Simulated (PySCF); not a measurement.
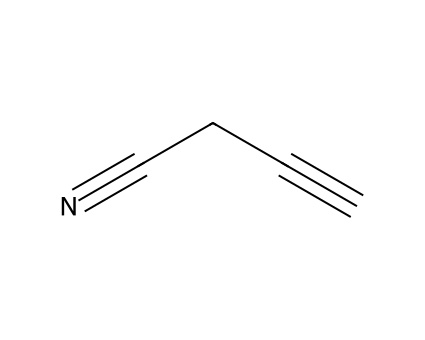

Structural formula above. The computed structure is the end point of a PBE0-D3(BJ)/def2-SVP optimisation. No frequency run is at hand to confirm it as a minimum.

Describe the 3D structure.

Formula C₄H₃N. Its SMILES string is `C#CCC#N`. It has no ring. Among its groups: nitrile, alkyne. The point group is Cs. Coordination: 3 C linear; 1 C tetrahedral.

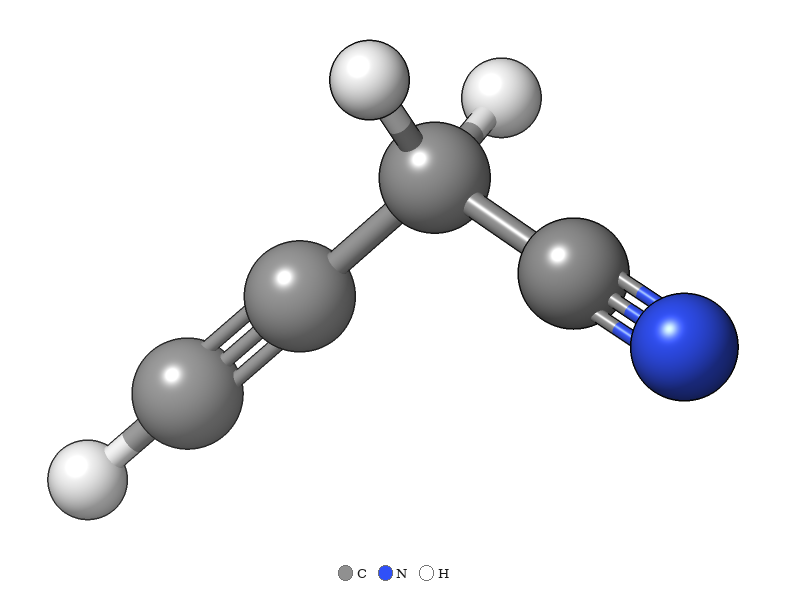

The PBE0-D3(BJ)/def2-SVP geometry optimisation behind this (8 atoms in its input) took 13 s (wall time) on one thread of Arm Neoverse V1, with a peak memory of 0.35 GiB. The host was shared, so the time is rough.
